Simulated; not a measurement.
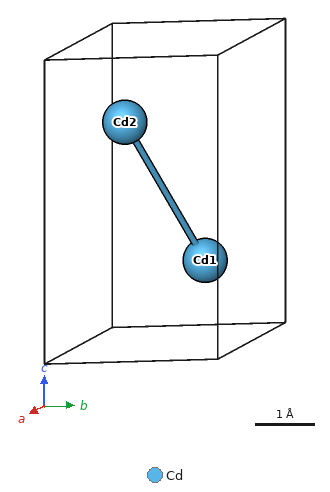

*The structure (ball-and-stick view of the cell of the calculation, seen slightly off an axis; atoms are numbered from 1 in the order of the input). An atom can appear more than once, as a periodic image.*

**Run report: Cd, band-structure calculation**

- system: Cd (P6₃/mmc, 2 atoms in the cell)
- method: DFT, PBEsol, all-electron LAPW, scalar-relativistic, no spin polarisation

Figures and captions count atoms from 1; the log counts them from 0 in places.

### Input file
```yaml
crystal:
  lattice:
    - [2.9939102594, 0.0, 0.0]
    - [-1.4969551297, 2.5928023413, 0.0]
    - [0.0, 0.0, 5.3508271618]
  atoms:
    - { symbol: Cd, position: [0.3333333333, 0.6666666667, 0.25] }
    - { symbol: Cd, position: [0.6666666667, 0.3333333333, 0.75] }
kpoints:
  mp_grid: { grid: [14, 14, 8] }
  band_path:
    path:
      - [0.0, 0.0, 0.0]
      - [0.5, 0.0, 0.0]
      - [0.3333333333, 0.3333333333, 0.0]
      - [0.0, 0.0, 0.0]
      - [0.0, 0.0, 0.5]
      - [0.5, 0.0, 0.5]
      - [0.3333333333, 0.3333333333, 0.5]
      - [0.0, 0.0, 0.5]
      - [0.5, 0.0, 0.5]
    npoints: 14
scf:
  occupations: { method: fermi_dirac, width: 0.05 }
hamiltonian:
  xc: pbesol
  pseudopotentials: { kind: all_electron, lapw: { basis_error: 0.001 } }
output:
  forces: true
  stress: true
  eigenvalues: true
  populations: true
  dos: { projected: true, de: 0.2, e_range: [-14, 8] }
```

Machine: 1 thread of Arm Neoverse V1, 112 GiB of memory available, shared host.

Command:
```bash
dft run input.yaml --threads 1 --pin off --max-ram 2048MiB --backend cpu --events-out ev --progress --plain --runs-dir out
```

### What the program printed
```
Cd: projections on atomic orbitals take those of the free atom 1s2 2s2 2p6 3s2 3p6 3d10 4s2 4p6 4d10 5s2, of charge +0.00 (hamiltonian.pseudopotentials.projection_atoms)
LAPW: plane waves up to 7.617 Å⁻¹, error target 1.0e-3 eV per atom; small_component_spin mean_spin; Cd in spheres of 1.497 Å, 20 of its electrons in bands, Dirac shells [] (how accurate: hamiltonian.pseudopotentials.lapw.basis_error, Limitations)
Engine: dft, aarch64-unknown-linux-gnu
Pseudopotentials: kind: all_electron
Pseudopotential: Cd, LAPW, valence charge 20, lapw/all_electron/scalar/gaussian/Cd, Koelling and Harmon's equation, gaussian nucleus
Functional definition: PBEsol
  exchange = pbesol_x
  correlation = pbesol_c
Crystal: 2 atoms, lattice volume = 41.536 Å³
Basis set: ecut = 221.05037934420682 eV, 325 PW (Γ), exchange–correlation at level 2
Bands: 24, of which v1, the nominal top of the filled ones, is band 20 counted from 1 (19 counted from 0)
Symmetry: 24 space group operations
Space group: P63/mmc (ITA 194), of the structure as read, at distance tolerance 3.5e-5 Å
k-points: 120 of 1568
Non-local potential: Cd, projectors of the file, none
Initial density: superposition of atomic densities (chi_scale 0.1, normalization cell)
Initial wavefunctions: plane waves of lowest kinetic energy (no species holds an atomic orbital)
Functional: x = pbesol(κ = 0.804, μ = 0.12345679012345678), c = pbesol(β = 0.046)
iter 1 solved again at ethr=1.44e-4 eV; its pass at ethr=1.00e-1 eV (dr2=5.78e-2 eV) is discarded
SCF iter   1: F=—  HF=-304330.282491 eV  |F-HF|=—  |Δ(HF+E_count)|=         —  Δρ=1.41e-2  dr2=5.81e-2  ethr=1.44e-4  ⟨swp⟩=3.0  Hψ=19736  notcnv=0
preconditioner: auto → Kerker (q_TF=auto, 2.711 Å⁻¹)  [metal: Δε(μ)=0.063 eV  Ē_g=12.951 eV  σ=0.050 eV  W_gap=0.30  n_scr=22 (ndim 8)  ℏωp=28.2 eV  f_vac=0.000  D(μ)=0.39/eV (n_scr^D=2)]
SCF iter   2: F=—  HF=-304330.145045 eV  |F-HF|=—  |Δ(HF+E_count)|=   1.37e-1  Δρ=6.91e-3  dr2=1.76e-2  ethr=1.44e-4  ⟨swp⟩=2.2  Hψ=8798  notcnv=0
SCF iter   3: F=—  HF=-304330.132783 eV  |F-HF|=—  |Δ(HF+E_count)|=   1.23e-2  Δρ=5.42e-3  dr2=1.16e-2  ethr=4.39e-5  ⟨swp⟩=2.0  Hψ=8305  notcnv=0
SCF iter   4: F=—  HF=-304330.131601 eV  |F-HF|=—  |Δ(HF+E_count)|=   1.18e-3  Δρ=3.02e-3  dr2=4.02e-3  ethr=2.89e-5  ⟨swp⟩=2.0  Hψ=8305  notcnv=0
iter 5 solved again at ethr=9.53e-7 eV; its pass at ethr=1.01e-5 eV (dr2=3.81e-4 eV) is discarded
SCF iter   5: F=—  HF=-304330.131281 eV  |F-HF|=—  |Δ(HF+E_count)|=   3.21e-4  Δρ=8.61e-4  dr2=3.81e-4  ethr=9.53e-7  ⟨swp⟩=2.0  Hψ=14210  notcnv=0
SCF iter   6: F=—  HF=-304330.131285 eV  |F-HF|=—  |Δ(HF+E_count)|=   4.18e-6  Δρ=1.52e-4  dr2=1.28e-5  ethr=9.52e-7  ⟨swp⟩=2.0  Hψ=8305  notcnv=0
SCF iter   7: F=—  HF=-304330.131284 eV  |F-HF|=—  |Δ(HF+E_count)|=   7.19e-7  Δρ=3.36e-5  dr2=6.75e-7  ethr=3.21e-8  ⟨swp⟩=2.0  Hψ=8305  notcnv=0
SCF iter   8: F=-304330.131284 eV  HF=-304330.131284 eV  |F-HF|=9.08e-9  |Δ(HF+E_count)|=   1.22e-7  Δρ=7.35e-6  dr2=2.65e-8  ethr=1.69e-9  ⟨swp⟩=2.0  Hψ=8305  notcnv=0
SCF 1 converged in 8 iterations: F = -304330.131284 eV  dr2 = 2.65e-8
```

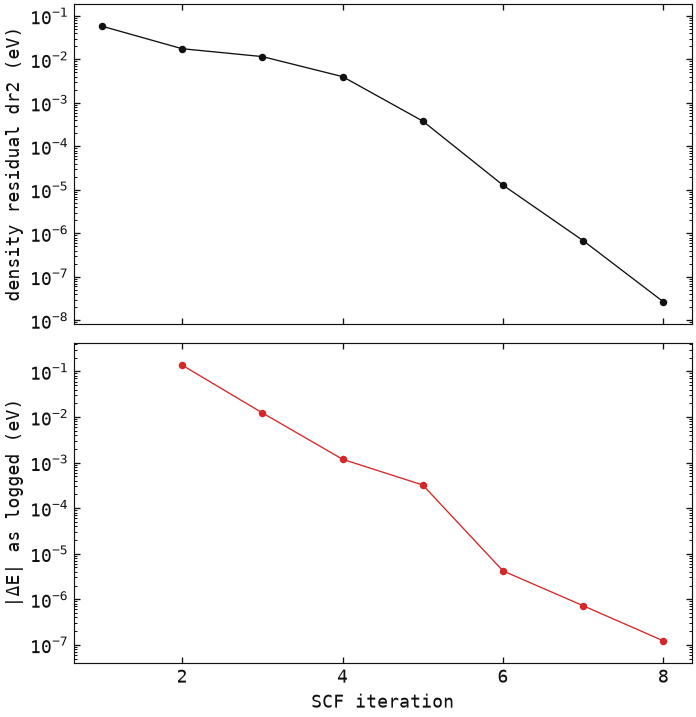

*Convergence of the self-consistent field: density residual dr2 and size of the energy change against the SCF iteration.*

The residual falls at every step.

```
NSCF: frozen V_eff on 113 k-points
SCF converged after 8 iterations
Free energy (F): -304330.131284 eV
Harris-Foulkes:  -304330.131284 eV  (|F-HF|=9.08e-9)
Internal energy: -304330.127691 eV  (E = F + TS)
E sigma→0 (E₀):  -304330.129488 eV
Entropy (-TS):   -0.003593 eV (-1.796 meV/atom)
Fermi energy:    16.461111 eV
--- Per-component energies (eV) ---
  E_band       = -718.548443
  E_kinetic    = 318780.010024
  E_xc         = -8276.731994
  E_electrostatic = -614833.405722  (all electrons and nuclei)
  E_smearing   = -0.003593  (= −TS)
  E_closure    = 0.000000  (closes the sum)
  E_atoms      = -304327.741230  (free atoms, spherical and without spin; not in F)
  Σ components = -304330.131284   (vs F -304330.131284, Δ=0.00e0)
  Basis errors (estimates in eV, not in F): energy 2.4e-4 per atom: plane waves 2.3e-4 (1.2e-4 summed), levels above the bands 1.4e-51, relativity 2.1e-8, radial functions 5.4e-6, core shells 5.6e-8; eigenvalues (radial functions only) 2.3e-6; not estimated: angular momenta, meshes, grids; target (lapw.basis_error) 1.0e-3; muffin-tin radii Cd 1.497 Å
--- Forces (eV/Å), atoms counted from 1 ---
  atom   1  Cd     0.00000000     0.00000000     0.00000000
  atom   2  Cd     0.00000000    -0.00000000     0.00000000
  max |Σ_I F_I| component: 2.78e-17 eV/Å
--- Stress (GPa, compression-positive) ---
       -0.007540      -0.000000       0.000000
        0.000000      -0.007540       0.000000
        0.000000       0.000000       0.006043
  P = ⅓ Tr σ = -0.0030 GPa (-0.030 kbar)
--- Band table (eV; the first three rows and the last of 120) ---
  k-point 0: bands = ["-86.5575", "-86.5555", "-47.6536", "-47.6234", "-47.6127", "-47.6127", "-47.6089", "-47.6089", "6.5166", "6.8990", "7.1931", "7.1931", "7.2565", "7.2664", "7.2664", "7.6550", "7.6550", "8.0138", "8.0138", "13.4026", "14.0477", "28.3398", "29.8625", "30.6034"]
  k-point 1: bands = ["-86.5574", "-86.5555", "-47.6525", "-47.6246", "-47.6126", "-47.6126", "-47.6091", "-47.6091", "6.5309", "6.8849", "7.1893", "7.1893", "7.2591", "7.2591", "7.3602", "7.6755", "7.6755", "8.0049", "8.0049", "12.2192", "15.3967", "27.3487", "29.8759", "30.6698"]
  k-point 2: bands = ["-86.5572", "-86.5558", "-47.6492", "-47.6279", "-47.6122", "-47.6122", "-47.6095", "-47.6095", "6.5719", "6.8434", "7.1831", "7.1831", "7.2399", "7.2399", "7.6722", "7.7289", "7.7289", "7.9777", "7.9777", "10.9382", "17.1721", "25.4031", "29.8909", "30.7790"]
  k-point 119: bands = ["-86.5522", "-86.5522", "-47.6512", "-47.6512", "-47.6433", "-47.6433", "-47.6292", "-47.6292", "6.9070", "6.9070", "7.1388", "7.1388", "7.3661", "7.3661", "7.5997", "7.5997", "8.0279", "8.0279", "16.7985", "16.7985", "17.5234", "17.5234", "19.0381", "19.0381"]
--- Löwdin populations: 2 sites ---
  site symbol       q [e]
     0     Cd     47.4673
     1     Cd     47.4673
  spilling = 0.011098 (of n_electrons = 96.000000)
```

### File dos.tsv
```
# E-E_F[eV]	g_bin_mean(E)[states/eV]	N(E)
# format = dft-dos/2
# fermi_ev = 16.461111
# fermi_mp_grid = 14 14 8
# fermi_mp_shift = 0 0 0
# tetrahedron_fermi_ev = 16.422211
# g_bin_mean(E): the states in a bin one row spacing wide, centred on E, divided by that spacing. States that the method places at a single energy (under output.dos.method: tetrahedron, those of a tetrahedron whose four corners have one energy) are counted whole in the row whose bin holds that energy (on the edge of two bins, in the lower row). The sum of g_bin_mean over a run of rows, times the row spacing, is the number of states from half a spacing under the first of them to half a spacing over the last (a plain sum, not the trapezoid rule).
-14.000000	0.000000e0	1.600000e1
-13.800000	0.000000e0	1.600000e1
-13.600000	0.000000e0	1.600000e1
-13.400000	0.000000e0	1.600000e1
-13.200000	0.000000e0	1.600000e1
-13.000000	0.000000e0	1.600000e1
-12.800000	0.000000e0	1.600000e1
-12.600000	0.000000e0	1.600000e1
-12.400000	0.000000e0	1.600000e1
-12.200000	0.000000e0	1.600000e1
-12.000000	0.000000e0	1.600000e1
-11.800000	0.000000e0	1.600000e1
-11.600000	0.000000e0	1.600000e1
-11.400000	0.000000e0	1.600000e1
-11.200000	0.000000e0	1.600000e1
-11.000000	0.000000e0	1.600000e1
-10.800000	0.000000e0	1.600000e1
-10.600000	0.000000e0	1.600000e1
-10.400000	0.000000e0	1.600000e1
-10.200000	0.000000e0	1.600000e1
-10.000000	1.508111e0	1.605748e1
-9.800000	7.561058e0	1.688224e1
-9.600000	1.451522e1	1.937792e1
-9.400000	1.190813e1	2.191660e1
-9.200000	1.000818e1	2.403240e1
-9.000000	1.310824e1	2.621458e1
-8.800000	1.413869e1	2.921054e1
-8.600000	1.338179e1	3.170049e1
-8.400000	1.241515e1	3.457719e1
-8.200000	2.170265e0	3.611819e1
-8.000000	2.327560e-1	3.616635e1
-7.800000	2.381045e-1	3.621299e1
-7.600000	2.566258e-1	3.626226e1
-7.400000	2.743649e-1	3.631565e1
-7.200000	2.861103e-1	3.637161e1
-7.000000	2.999153e-1	3.643018e1
-6.800000	3.155699e-1	3.649169e1
-6.600000	3.318122e-1	3.655644e1
-6.400000	3.456866e-1	3.662431e1
-6.200000	3.569380e-1	3.669457e1
-6.000000	3.690812e-1	3.676713e1
-5.800000	3.820881e-1	3.684223e1
-5.600000	3.958955e-1	3.692001e1
-5.400000	4.100383e-1	3.700062e1
-5.200000	4.221295e-1	3.708393e1
-5.000000	4.326018e-1	3.716938e1
-4.800000	4.440001e-1	3.725701e1
-4.600000	4.562748e-1	3.734703e1
-4.400000	4.690006e-1	3.743954e1
-4.200000	4.822019e-1	3.753465e1
-4.000000	4.964294e-1	3.763248e1
-3.800000	5.101843e-1	3.773317e1
-3.600000	5.238559e-1	3.783655e1
-3.400000	5.390336e-1	3.794281e1
-3.200000	5.702260e-1	3.805231e1
-3.000000	6.111117e-1	3.817193e1
-2.800000	6.068712e-1	3.829448e1
-2.600000	5.882162e-1	3.841397e1
-2.400000	5.799877e-1	3.853027e1
-2.200000	6.316220e-1	3.865163e1
-2.000000	6.224438e-1	3.877603e1
-1.800000	6.434132e-1	3.890333e1
-1.600000	6.823536e-1	3.903423e1
-1.400000	7.972597e-1	3.918291e1
-1.200000	6.637685e-1	3.933533e1
-1.000000	5.792901e-1	3.945566e1
-0.800000	5.581965e-1	3.956821e1
-0.600000	5.954465e-1	3.968137e1
-0.400000	6.022740e-1	3.980372e1
-0.200000	5.399892e-1	3.992096e1
0.000000	4.375432e-1	4.001719e1
0.200000	4.281276e-1	4.010059e1
0.400000	4.726538e-1	4.019062e1
0.600000	5.448178e-1	4.029065e1
0.800000	6.499384e-1	4.041081e1
1.000000	7.809823e-1	4.055145e1
1.200000	9.268449e-1	4.072672e1
1.400000	9.930031e-1	4.091536e1
1.600000	9.744289e-1	4.111843e1
1.800000	8.509155e-1	4.130005e1
2.000000	8.035525e-1	4.146443e1
2.200000	7.952620e-1	4.162344e1
2.400000	8.274066e-1	4.178414e1
2.600000	9.274380e-1	4.195824e1
2.800000	1.024179e0	4.215714e1
3.000000	9.491575e-1	4.235545e1
3.200000	8.550203e-1	4.253721e1
3.400000	7.841988e-1	4.269797e1
3.600000	8.170949e-1	4.285694e1
3.800000	8.338780e-1	4.302578e1
4.000000	7.885823e-1	4.318623e1
4.200000	7.781668e-1	4.334236e1
4.400000	7.566504e-1	4.349758e1
4.600000	7.241461e-1	4.364370e1
4.800000	7.389152e-1	4.379060e1
5.000000	8.091142e-1	4.394268e1
5.200000	9.080117e-1	4.411500e1
5.400000	9.536769e-1	4.430284e1
5.600000	9.440608e-1	4.449268e1
5.800000	9.508922e-1	4.468228e1
6.000000	9.121356e-1	4.486994e1
6.200000	8.713950e-1	4.504775e1
6.400000	8.346939e-1	4.521844e1
6.600000	8.065092e-1	4.538213e1
6.800000	8.056728e-1	4.554233e1
7.000000	8.065502e-1	4.570444e1
7.200000	7.831454e-1	4.586362e1
7.400000	7.642404e-1	4.601850e1
7.600000	7.303897e-1	4.616813e1
7.800000	6.966892e-1	4.631068e1
8.000000	6.846117e-1	4.644818e1
```

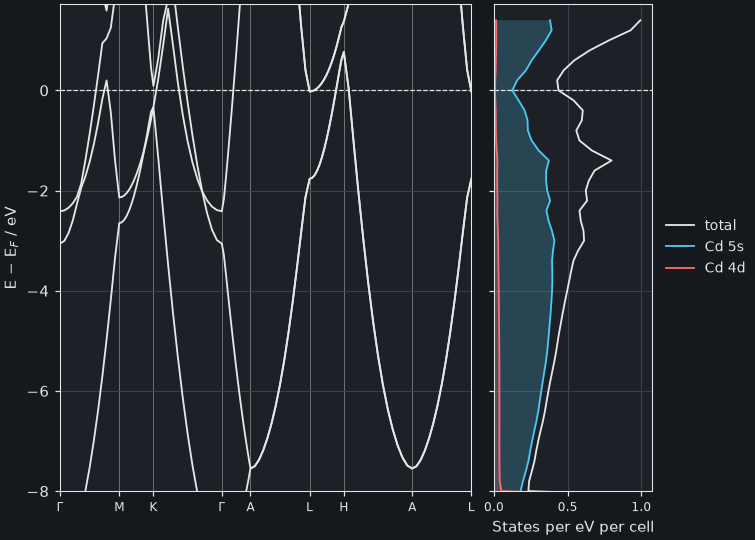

*Band structure along Γ–M–K–Γ–A–L–H–A–L and density of states (projected on atomic shells), with energies from the Fermi level.*

Bands cross the Fermi level: a metal at this level of theory.

### Key numbers

- outcome: converged
- space group (tolerance 0.01 Å): P6₃/mmc (194)
- electrons in bands (core shells apart): 40
- free energy: −304330.1313 eV
- Fermi energy: 16.461 eV
- pressure: 0.00 GPa
- electronic character: metal
- largest force (length of the vector): under 0.001 eV/Å
- wall time: 37 s
- peak memory: 0.43 GiB
